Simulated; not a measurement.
**Hf2H3: further runs on a relaxed guess**

Aim: for this structure of Hf2H3, compute bands, density of states and charges, tighten the relaxation, test it by its phonons and see how the gap depends on the level of theory.

Method: DFT PBE, scalar-relativistic, plane waves, PAW, unless a step names another level.

1 further run of the same task is left out (it didn't finish). Runs told in other sessions of the task aren't counted.

### Step 1. The structure to begin with

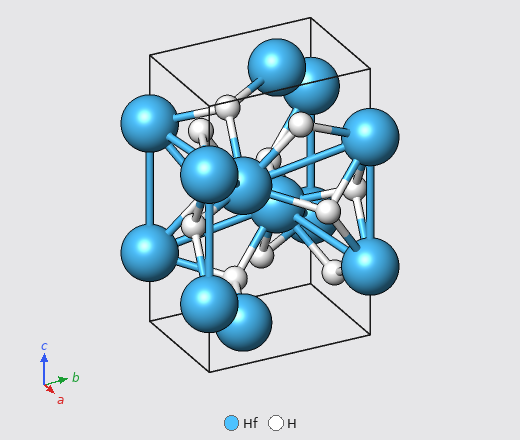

Start, viewed slightly off an axis; hafnium blue, hydrogen white. The cell drawn here is the conventional one.

Coordinates:

```
CELL_PARAMETERS angstrom
2.63585 1.52181 2.10722
-2.63585 1.52181 2.10722
0.00000 -3.04362 2.10722
ATOMIC_POSITIONS crystal
Hf 0.25692 0.25692 0.25692
Hf 0.74308 0.74308 0.74308
H 0.50000 0.23813 0.76187
H 0.76187 0.50000 0.23813
H 0.23813 0.76187 0.50000
```

It is the end of an earlier relaxation with the same method, from a database cell with other species swapped in; it needn't be the stable form of this composition. At a tolerance of 0.05 Å it has space group R32 (No. 155); it has 10.14 Å³/atom, an uncorrected energy of -0.31 eV/atom over the elements.

### Step 2. Bands, states and charges

The input, input.yaml:

```yaml
crystal:
  lattice:
    - [2.6358480802, 1.5218075986, 2.1072157643]
    - [-2.6358480802, 1.5218075986, 2.1072157643]
    - [0.0, -3.0436151972, 2.1072157643]
  atoms:
    - { symbol: Hf, position: [0.2569217788, 0.2569217788, 0.2569217788] }
    - { symbol: Hf, position: [0.7430782212, 0.7430782212, 0.7430782212] }
    - { symbol: H, position: [0.5, 0.2381323779, 0.7618676221] }
    - { symbol: H, position: [0.7618676221, 0.5, 0.2381323779] }
    - { symbol: H, position: [0.2381323779, 0.7618676221, 0.5] }
basis:
  ecutwfc: 420
kpoints:
  mp_grid: { grid: [12, 12, 12] }
  band_path:
    path:
      - [[0.0, 0.0, 0.0], [0.5, 0.0, 0.0], [0.5, -0.5, 0.5], [0.48622288, -0.51377712, 0.48622288]]
      - [[0.48622288, 0.48622288, 0.48622288], [0.0, 0.0, 0.0], [0.5, -0.5, 0.0]]
    npoints: 14
hamiltonian:
  xc: pbe
scf:
  occupations: { method: gaussian, width: 0.1 }
  n_extra_bands: 12
output:
  forces: true
  stress: true
  eigenvalues: true
  populations: true
  dos: { projected: true, de: 0.02, nscf_kmesh: { grid: [15, 15, 15] } }
  bader: true
  write_density: true
  write_potential: true
  elf: true
  volumetric_format: npy
```

Started as:

```sh
> dft run input.yaml --threads 1 --pin off --max-ram 2560MiB --backend cpu --events-out ev --progress --plain --runs-dir out
```

What it wrote:

```text
Warning: RAYON_NUM_THREADS=1 ignored (pool sized by the plan → 1); use --threads N
scf.n_extra_bands = 12 over 28 filled bands (N_el = 55.0): the run solves 40 bands
Engine: dft, x86_64-unknown-linux-gnu
Pseudopotentials: kind: paw
Pseudopotential: Hf, paw, valence charge 26, recommended cutoff 420 eV (normal), Hf.paw
Pseudopotential: H, paw, valence charge 1, recommended cutoff 420 eV (normal), H.paw
Functional definition: PBE
  parameter kappa = 0.804
  parameter beta = 0.06672455060314922
  exchange = pbe_x(kappa = kappa, mu = beta*pi^2/3)
  correlation = pbe_c(beta = beta)
Crystal: 5 atoms, lattice volume = 50.715 Å³
Basis set: ecut = 420 eV, 1003 PW (Γ), exchange–correlation on 50×50×50 points (8 copies of the dense FFT grid, shifted against one another)
Bands: 40, of which v1, the nominal top of the filled ones, is band 28 counted from 1 (27 counted from 0)
Symmetry: 6 space group operations
Space group: R32 (ITA 155), of the structure as read, at distance tolerance 3.7e-5 Å
k-points: 189 of 1728 (time reversal used)
Non-local potential: Hf, projectors of the file, l = 0: 3, l = 1: 2, l = 2: 2, l = 3: 3
Non-local potential: H, projectors of the file, l = 0: 2, l = 1: 1
PAW form: soft (Blöchl's): semilocal exchange-correlation on the pseudo side does not see the compensation charge
PAW one-centre angular grid: Hf, 590 points (default); XC on 64 Gauss nodes
PAW one-centre angular grid: H, 110 points (default); XC on 64 Gauss nodes
Initial density: superposition of atomic densities (neutral atoms: chi_scale 0, normalization atom), corrected by the library's trained network
Initial wavefunctions: pseudopotential atomic-orbital guess
Functional: x = pbe(κ = 0.804, μ = 0.2195149727645171), c = pbe(β = 0.06672455060314922)
SCF iter   1: F=—  HF=-31491.896179 eV  |F-HF|=—  |Δ(HF+E_count)|=         —  Δρ=4.09e-3  dr2=1.13e-2  ethr=1.77e-3  ⟨swp⟩=5.1  Hψ=25760  notcnv=0  defer=276
preconditioner: auto → Kerker (q_TF=auto, 2.765 Å⁻¹)  [metal: Δε(μ)=0.004 eV  Ē_g=20.737 eV  σ=0.100 eV  W_gap=0.02  n_scr=18 (ndim 8)  ℏωp=37.2 eV  f_vac=0.000  D(μ)=1.78/eV (n_scr^D=18)]
SCF iter   2: F=—  HF=-31491.895609 eV  |F-HF|=—  |Δ(HF+E_count)|=   5.70e-4  Δρ=2.74e-3  dr2=5.51e-3  ethr=2.06e-5  ⟨swp⟩=2.0  Hψ=9780  notcnv=0  defer=303
SCF iter   3: F=—  HF=-31491.894456 eV  |F-HF|=—  |Δ(HF+E_count)|=   1.15e-3  Δρ=4.36e-4  dr2=9.80e-5  ethr=1.00e-5  ⟨swp⟩=2.0  Hψ=7562  notcnv=0  defer=303
SCF iter   4: F=—  HF=-31491.894459 eV  |F-HF|=—  |Δ(HF+E_count)|=   2.51e-6  Δρ=2.71e-4  dr2=3.04e-5  ethr=1.78e-7  ⟨swp⟩=2.1  Hψ=11913  notcnv=0  defer=303
SCF iter   5: F=—  HF=-31491.894442 eV  |F-HF|=—  |Δ(HF+E_count)|=   1.71e-5  Δρ=5.36e-5  dr2=1.44e-6  ethr=5.53e-8  ⟨swp⟩=2.1  Hψ=11768  notcnv=0  defer=303
SCF iter   6: F=—  HF=-31491.894438 eV  |F-HF|=—  |Δ(HF+E_count)|=   3.88e-6  Δρ=2.50e-5  dr2=3.10e-7  ethr=2.62e-9  ⟨swp⟩=3.1  Hψ=13917  notcnv=0  defer=303
SCF iter   7: F=-31491.894438 eV  HF=-31491.894438 eV  |F-HF|=1.21e-9  |Δ(HF+E_count)|=   6.99e-8  Δρ=8.26e-6  dr2=3.16e-8  ethr=1.82e-10  ⟨swp⟩=13.0  Hψ=61109  notcnv=0
SCF 1 converged in 7 iterations: F = -31491.894438 eV  dr2 = 3.16e-8
  Residual-converged pass: ⟨swp⟩=1.0  Hψ=8320  notcnv=0  max |occ|·‖R‖ = 7.1e-9 eV (tolerance 1.0e-8 eV)  dr2=3.16e-8  dr2_onsite=8.65e-9  max |Δocc| = 5.6e-11
NSCF: frozen V_eff on 72 k-points
NSCF: frozen V_eff on 344 k-points
SCF converged after 7 iterations
Free energy (F): -31491.894438 eV
Harris-Foulkes:  -31491.894438 eV  (|F-HF|=1.21e-9)
Internal energy: -31491.885331 eV  (E = F + TS)
E sigma→0 (E₀):  -31491.889885 eV
Entropy (-TS):   -0.009106 eV (-1.821 meV/atom)
Fermi energy:    18.168628 eV
--- Per-component energies (eV) ---
  E_band       = 11.734315
  E_kinetic    = 890.364386
  E_local      = -10558.171694  (includes V_loc(G=0)·N_el)
  E_nonlocal   = -2484.972966
  E_hartree    = 4943.264057
  E_xc         = -628.140307
  E_vxc        = -569.097477  (∫ρ·V_xc dr)
  E_paw        = -13855.405741  (= ΣΔE_a)
  E_vpaw       = 2847.090686  (= ΣTr[D̂ρ^β])
  E_aug_tail   = -0.003524  (compensation charges beyond the density's cutoff)
  E_ewald      = -9798.819544
  E_smearing   = -0.009106  (= −TS)
  E_closure    = 0.000000  (closes the sum)
  Σ components = -31491.894438   (vs F -31491.894438, Δ=0.00e0)
--- Forces (eV/Å), atoms counted from 1 ---
  atom   1  Hf     0.00000000     0.00000000    -0.00031531
  atom   2  Hf     0.00000000    -0.00000000     0.00031531
  atom   3  H      0.00011908    -0.00020626     0.00000000
  atom   4  H      0.00011908     0.00020626    -0.00000000
  atom   5  H     -0.00023816    -0.00000000     0.00000000
  max |Σ_I F_I| component: 5.39e-17 eV/Å
--- Stress (GPa, compression-positive) ---
       -0.047581       0.000000       0.000000
        0.000000      -0.047581      -0.000000
        0.000000      -0.000000      -0.040417
  P = ⅓ Tr σ = -0.0452 GPa (-0.452 kbar)
--- Band table (eV; the first three rows and the last of 189) ---
  k-point 0: bands = ["-43.6860", "-43.6112", "-12.5724", "-12.5081", "-12.5081", "-12.1134", "-12.1134", "-12.0912", "6.3105", "6.3208", "6.3208", "6.3469", "6.3540", "6.3540", "6.3702", "6.3866", "6.3866", "6.3944", "6.4022", "6.4022", "6.4197", "6.4424", "7.9548", "12.2151", "12.2151", "18.7863", "19.0186", "19.0186", "20.1565", "20.1565", "22.0382", "22.4413", "22.4413", "23.5013", "23.5013", "23.9593", "26.5451", "27.2604", "27.2604", "27.7575"]
  k-point 1: bands = ["-43.6846", "-43.6122", "-12.5678", "-12.5082", "-12.4991", "-12.1263", "-12.1195", "-12.1005", "6.3135", "6.3199", "6.3245", "6.3480", "6.3540", "6.3547", "6.3708", "6.3854", "6.3862", "6.3935", "6.4008", "6.4015", "6.4187", "6.4407", "8.0511", "12.1177", "12.3851", "18.7382", "18.9415", "19.0428", "19.7807", "20.3120", "21.6176", "22.0232", "22.3019", "23.5027", "24.0143", "24.3665", "26.7215", "27.2851", "27.5111", "28.3313"]
  k-point 2: bands = ["-43.6805", "-43.6154", "-12.5569", "-12.4994", "-12.4782", "-12.1662", "-12.1374", "-12.1234", "6.3168", "6.3259", "6.3306", "6.3512", "6.3544", "6.3569", "6.3728", "6.3817", "6.3853", "6.3914", "6.3967", "6.3995", "6.4157", "6.4357", "8.3326", "12.0617", "12.6235", "18.5221", "18.7670", "19.1607", "19.2708", "20.3055", "20.9259", "21.4189", "21.9668", "23.2278", "24.9897", "25.2891", "27.2557", "27.7205", "28.0783", "29.3203"]
  k-point 188: bands = ["-43.6419", "-43.6397", "-12.5255", "-12.4612", "-12.4612", "-12.3562", "-12.3562", "-12.3264", "6.3514", "6.3534", "6.3534", "6.3650", "6.3650", "6.3738", "6.3790", "6.3790", "6.3824", "6.3824", "6.3877", "6.3962", "6.3967", "6.4002", "12.3045", "12.3045", "12.8612", "16.9985", "16.9985", "17.0624", "21.5017", "21.6597", "22.2539", "22.2539", "22.3207", "22.3207", "24.8213", "25.3675", "25.3675", "27.4186", "27.4186", "27.8635"]
--- Löwdin populations: 5 sites ---
  site symbol       q [e]
     0     Hf     25.7586
     1     Hf     25.7586
     2      H      1.1164
     3      H      1.1164
     4      H      1.1164
  spilling = 0.002432 (of n_electrons = 55.000000)
--- Bader charges: 5 sites ---
  site symbol  charge [e]  shift [e]
     0     Hf      1.0556     0.0004
     1     Hf      1.0556     0.0004
     2      H     -0.7037     0.0003
     3      H     -0.7037     0.0003
     4      H     -0.7038     0.0003
  estimated error of the sums over rays = 8.1e-4 e
```

Wall time 4.4 min (1 thread of Intel Xeon at 2.50GHz (Skylake/Cascade Lake), shared host); peak memory 0.69 GiB.

Per atom:

| atom | Löwdin electrons | Bader charge (e) | Bader volume (Å³) |
| --- | --- | --- | --- |
| Hf1 | 25.76 | +1.06 | 16.9 |
| Hf2 | 25.76 | +1.06 | 16.9 |
| H3 | 1.12 | -0.70 | 5.7 |
| H4 | 1.12 | -0.70 | 5.7 |
| H5 | 1.12 | -0.70 | 5.7 |

From bands.tsv, the levels nearest the Fermi level at the path's corners, in eV from the Fermi level:

```
point  band 25  band 26  band 27  band 28  band 29  band 30  band 31  band 32
    Γ    -5.95     0.62     0.85     0.85     1.99     1.99     3.87     4.27
    L    -4.71    -1.29     0.40     0.67     0.76     0.82     2.60     3.04
    T    -5.31    -1.17    -1.17    -1.11     3.33     3.49     4.08     4.08
   P0    -5.32    -1.19    -1.15    -1.13     3.36     3.53     4.07     4.10
   P2    -5.32    -1.19    -1.15    -1.13     3.36     3.53     4.07     4.10
    Γ    -5.95     0.62     0.85     0.85     1.99     1.99     3.87     4.27
    F    -5.38    -1.77    -1.10    -0.33     2.53     3.00     3.52     3.84
```

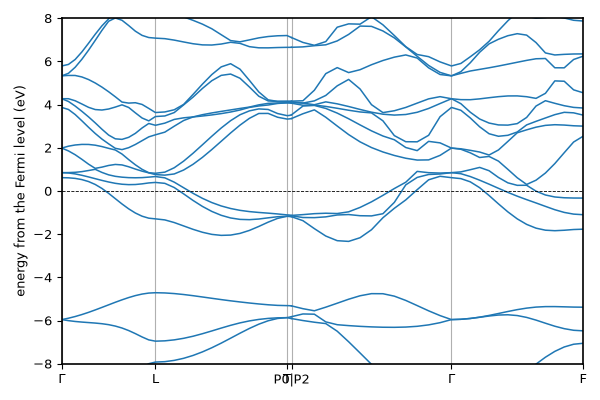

Bands along the path. Deeper bands lie below the window drawn.

Counts of states by energy window (eV from the Fermi level), total and by projection:

| from | to | total | Hf 6s | Hf 5d | H 1s |
| --- | --- | --- | --- | --- | --- |
| -8 | -7 | 0.90 | 0.18 | 0.20 | 0.46 |
| -7 | -6 | 1.88 | 0.15 | 0.73 | 0.92 |
| -6 | -5 | 1.91 | 0.02 | 0.87 | 0.95 |
| -5 | -4 | 0.56 | 0.00 | 0.29 | 0.26 |
| -4 | -3 | 0.00 | 0.00 | 0.00 | 0.00 |
| -3 | -2 | 0.15 | 0.02 | 0.11 | 0.01 |
| -2 | -1 | 2.33 | 0.27 | 1.85 | 0.14 |
| -1 | 0 | 2.54 | 0.11 | 2.27 | 0.07 |
| 0 | 1 | 1.28 | 0.07 | 1.14 | 0.04 |
| 1 | 2 | 1.54 | 0.06 | 1.34 | 0.08 |
| 2 | 3 | 2.21 | 0.11 | 1.94 | 0.08 |
| 3 | 4 | 4.23 | 0.32 | 3.60 | 0.13 |
| 4 | 5 | 1.56 | 0.13 | 1.19 | 0.10 |
| 5 | 6 | 1.67 | 0.20 | 1.07 | 0.21 |

Below -8 eV lie 45 or so more states.

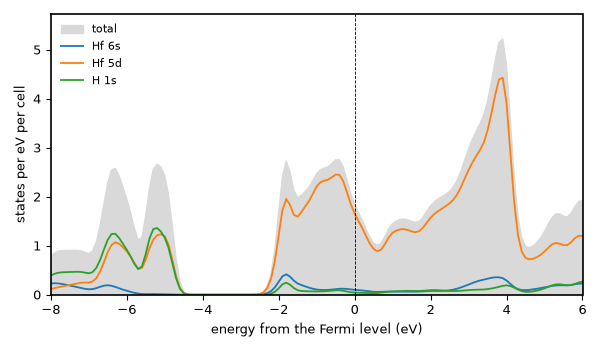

Total and projected density of states, smoothed over about 0.40 eV.

The maps below are laid out on this run's own conventional cell (a, b, c = 5.272, 5.272, 6.322 Å).

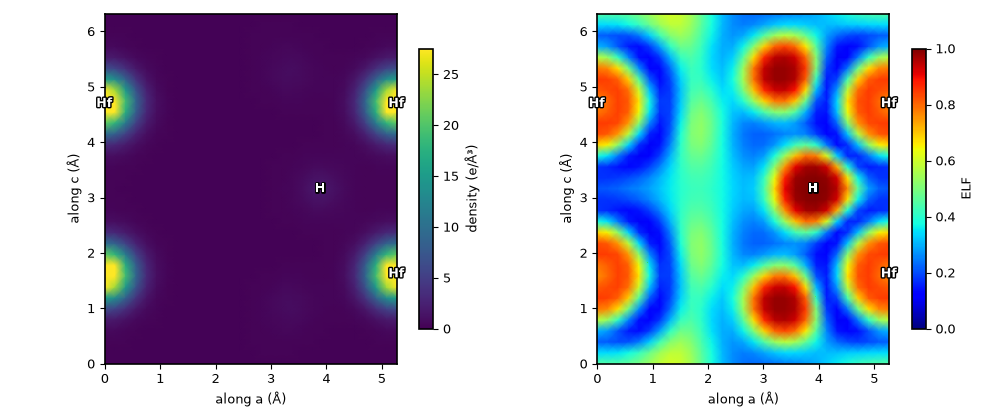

Density (left) and ELF (right) in a lattice plane of the grid's cell (edges 5.27 and 6.32 Å, at 0.000 of the third edge), which holds Hf and H. Only atoms in the plane are labelled; the density scale stops at 27.53 e/Å³. Both are smooth fields of the valence electrons: close to the nuclei they are not physical.

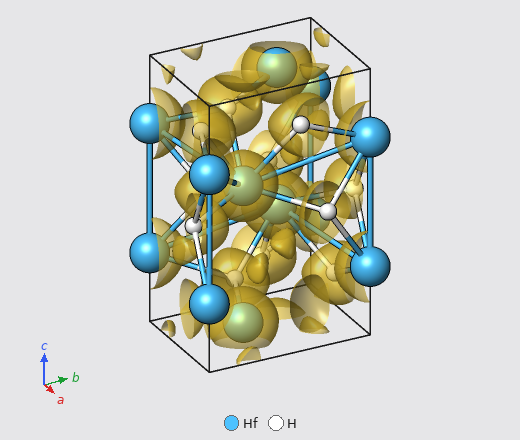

Surface of ELF = 0.55, drawn in one cell.

Outside the cores ELF peaks at 1.00 at H; 0.61 between the atoms, 1.9 Å from H.

(Continued in part 2 of 3.)
